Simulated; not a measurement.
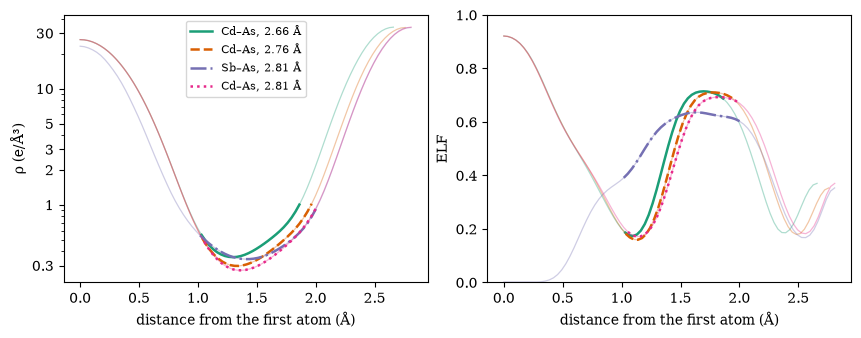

Figure. Cd2SbAs3. Valence charge density (pseudo) and electron localisation function along straight lines between neighbouring atoms. Thin, pale parts lie inside the atomic spheres.

Space group C2/m; a cell that goes back to a database of computed crystals (as listed there, or changed since), not necessarily the ambient phase; started from the Li2HfO3-12 prototype, which need not be the ambient phase.

Computed with DFT, r2SCAN+rVV10, plane waves, PAW.

Core electrons are frozen (PAW), and the valence fields are smoothed inside the atomic spheres.

### What can be read from the curves?

Cd–As (2.66 Å): the density is about 0.36 e/Å³ at the midpoint; the ELF is about 0.40 at the midpoint and 0.15 at its lowest between the atoms.
Cd–As (2.76 Å): ρ at the midpoint is about 0.3 e/Å³; the ELF is about 0.40 at the midpoint and 0.15 at its lowest between the atoms.
Sb–As (2.81 Å): ρ is about 0.34 e/Å³ halfway; the ELF peaks at about 0.65 in the valence shell of As, 1.2 Å from its nucleus, and is about 0.60 at the midpoint.
Cd–As (2.81 Å): ρ is about 0.28 e/Å³ halfway; the ELF is about 0.40 at the midpoint and 0.15 at its lowest between the atoms.

Timing: the r2SCAN+rVV10 single point behind this (6 atoms in its input) took 43 s on 2 threads of Arm Neoverse V2, with a peak memory of 1.3 GiB. Launch command: `dft run input.yaml --threads 2 --pin off --max-ram 2211MiB --backend cpu --events-out ev --progress --plain --runs-dir out`. The host was shared with other jobs. The program was a development build.
